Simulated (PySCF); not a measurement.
Molecule: C₆H₈OS, SMILES CSCc1ccco1.

```xyz
16

C      2.4270     0.9743     0.1119
S      2.0219    -0.1066    -1.2749
C      0.8071    -1.2145    -0.4763
C     -0.5273    -0.6184    -0.2461
C     -1.7184    -0.7119    -0.9098
C     -2.6346     0.1370    -0.2145
C     -1.9302     0.6801     0.8168
O     -0.6580     0.2284     0.8042
H      3.1608     1.7019    -0.2631
H      1.5415     1.5129     0.4764
H      2.8818     0.4085     0.9395
H      0.7063    -2.0703    -1.1581
H      1.2379    -1.5873     0.4674
H     -1.9130    -1.3140    -1.7947
H     -3.6816     0.3163    -0.4493
H     -2.1867     1.3723     1.6144
```

Simulated rotational absorption lines between 6 and 18 GHz at 3 K: rigid rotor with the equilibrium constants and dipole of one optimised conformer (PBE0-D3(BJ)/def2-SVP, PySCF 2.14.0), commonest isotopes; no centrifugal distortion, hyperfine structure, internal rotation or nuclear-spin weights; lines within 1 MHz of each other are summed.

### What are the rotational constants, and what kind of rotor is it?

Rotational constants A, B, C = 3.967, 1.077, 0.9298 GHz; Ray's κ = −0.90, a near-prolate asymmetric top.

### Which dipole components drive the lines?

|μa|, |μb|, |μc| = 0.92, 0.60, 0.63 D; a-type lines carry 64 % of the intensity in this range.

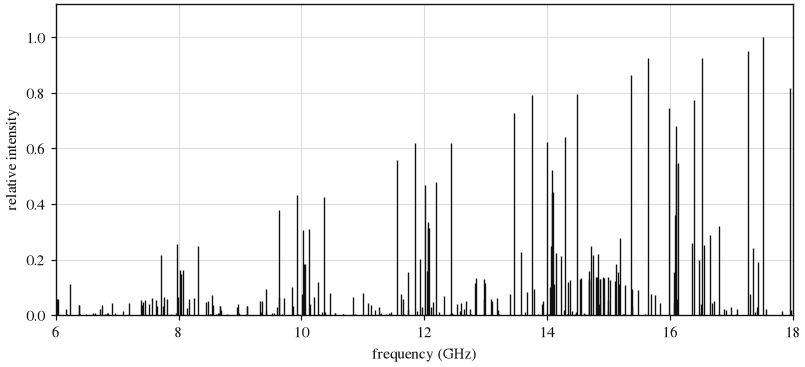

Caveats: coarse grid, loose stop and no frequency check, small forces are noise and the end may be a saddle.

Timing: the PBE0-D3(BJ)/def2-SVP geometry optimisation behind this (16 atoms in its input) took 2.3 min of wall time on one thread (processor not recorded).
